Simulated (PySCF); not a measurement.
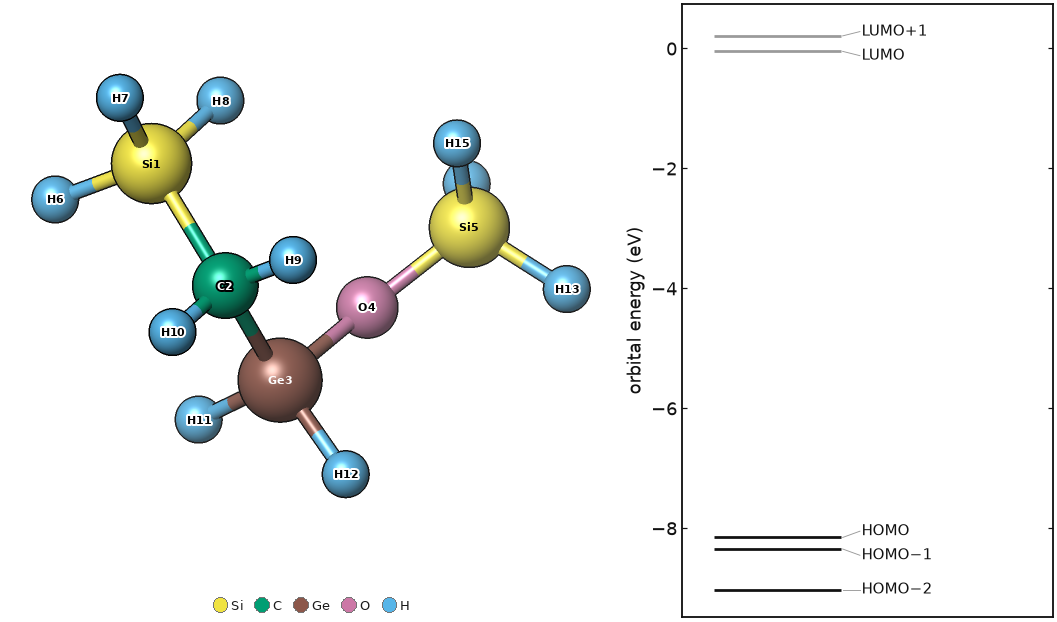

CH₁₀GeOSi₂, SMILES [SiH3][CH2][GeH2][O][SiH3], singlet. Kohn-Sham orbital energies near the frontier, PBE0/def2-SVPD, PySCF 2.14.0, at a GFN2-xTB geometry (no frequency check), isolated molecule; empty levels in grey, levels within 0.03 eV side by side.

> Where do the frontier orbitals lie?

HOMO at −8.16 eV, LUMO at −0.05 eV, 8.11 eV apart.

> On which atoms do HOMO and LUMO mostly sit?

HOMO: O4 32 %, C2 13 %, Ge3 12 %. LUMO: Si5 22 %, Ge3 20 %, O4 9 % (Löwdin shares).

> List the levels with the atoms that carry most of them (a dash for levels above zero or within 0.03 eV of another, where shares mean little).

```tsv
orbital	energy (eV)	Löwdin shares
LUMO+1	0.21	–
LUMO	−0.05	Si5 22 %, Ge3 20 %, O4 9 %
HOMO	−8.16	O4 32 %, C2 13 %, Ge3 12 %
HOMO−1	−8.35	O4 37 %, Si5 13 %, Ge3 10 %
HOMO−2	−9.02	C2 19 %, Si1 14 %, Si5 13 %
```

Note: the tight-binding geometry is rougher than a DFT one and adds to the error; one conformer of a flexible molecule; empty levels above zero depend strongly on the basis.

Time and hardware: the TDDFT PBE0/def2-SVPD run behind this (15 atoms in its input) took 33 s on one thread of Arm Neoverse V1, with a peak memory of 0.87 GiB. The host was shared with other jobs.
